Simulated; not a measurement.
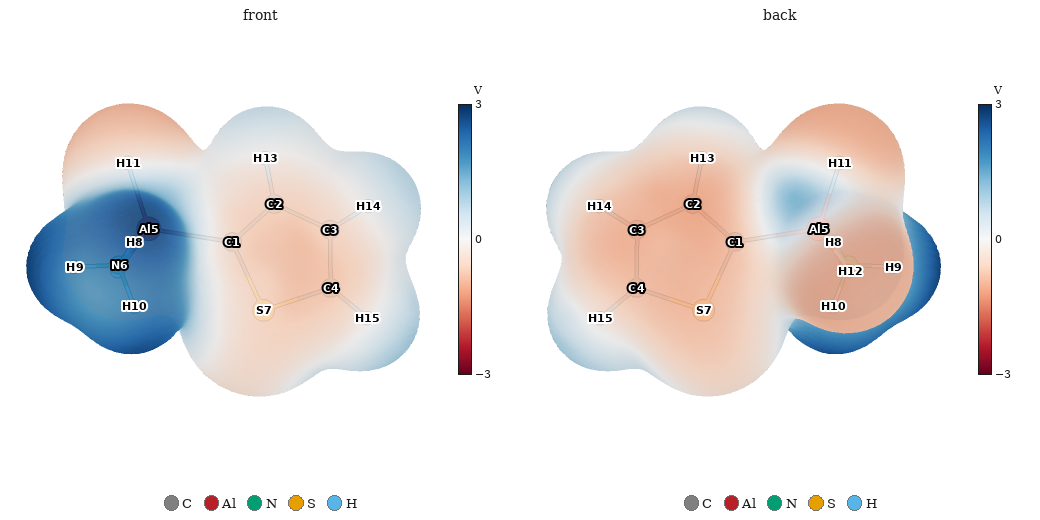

Figure 1: C4H8AlNS (SMILES [NH3+][AlH2-][c]1cccs1). The electrostatic potential painted on the density surface at 0.002 e/bohr³, seen from the front and from behind; the colour scale runs from red (negative) to blue (positive).

Geometry: r2SCAN-D4/def2-SVP.

Computed with isolated molecule in a Gaussian basis; Kohn-Sham density functional theory, functional PBE0.

```yaml
atoms:
  - { symbol: C, position_ang: [1.2977, -0.4129, 0.5926] }
  - { symbol: C, position_ang: [-0.0534, -0.5645, 0.8808] }
  - { symbol: C, position_ang: [-0.8732, -0.8780, -0.2419] }
  - { symbol: C, position_ang: [-0.1507, -0.9648, -1.4111] }
  - { symbol: Al, position_ang: [2.7903, 0.1367, 1.7628] }
  - { symbol: N, position_ang: [2.8630, 2.1170, 1.1716] }
  - { symbol: S, position_ang: [1.5217, -0.6760, -1.1143] }
  - { symbol: H, position_ang: [1.9850, 2.5925, 1.3952] }
  - { symbol: H, position_ang: [3.6232, 2.6620, 1.5859] }
  - { symbol: H, position_ang: [2.9701, 2.1648, 0.1546] }
  - { symbol: H, position_ang: [2.4147, 0.2872, 3.3127] }
  - { symbol: H, position_ang: [4.2620, -0.3228, 1.3278] }
  - { symbol: H, position_ang: [-0.4477, -0.4568, 1.8961] }
  - { symbol: H, position_ang: [-1.9531, -1.0387, -0.1919] }
  - { symbol: H, position_ang: [-0.5127, -1.1980, -2.4134] }
```

Where is the surface potential most negative and most positive?

Answer. The most negative region (about −1.1 V, or −25 kcal/mol for a unit charge) lies over C1, C2 and H12, the most positive (about +2.8 V, or +65 kcal/mol for a unit charge) over H8 and H9.

How polar is the molecule by this calculation?

Answer. Its dipole moment is 5.06 D.

Run time: the run behind this (15 atoms in its input) needed 6.6 s of wall time on 4 threads of Arm Neoverse V1. Launch command: `dft run input.yaml --threads 4 --pin off --max-ram 7830MiB --events-out events.jsonl --progress --plain --runs-dir runs`. The host was shared, and the program was a development build.
